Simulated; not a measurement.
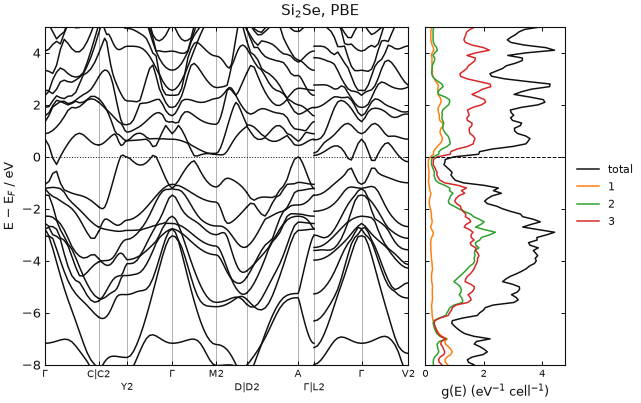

Band structure and density of states. Energies are counted from the Fermi level. The partial curves are projected on Löwdin-orthogonalised atomic shells.

Calculation on Si₂Se, space group C2/m, 6 atoms in the cell.

Method: DFT PBE, scalar-relativistic, plane waves, PAW, no spin polarisation, 12×12×4 k mesh, 420 eV cutoff.

**The numbered curves are projections. Which is which? The candidates: Se 4p, Si 3p, Si 3s.**

1 is Si 3s; 2 is Se 4p; 3 is Si 3p.

**Is there a gap at the Fermi level?**

A metal: bands cross the Fermi level along this path.

The structure is an invented one, so it need not be a known or stable phase.

The PBE single point behind this (6 atoms in its input) took 1.7 min of wall time on one thread of Intel Xeon 6975P-C (Granite Rapids), with a peak memory of 1.1 GiB. The host was shared, and the program was a development build.
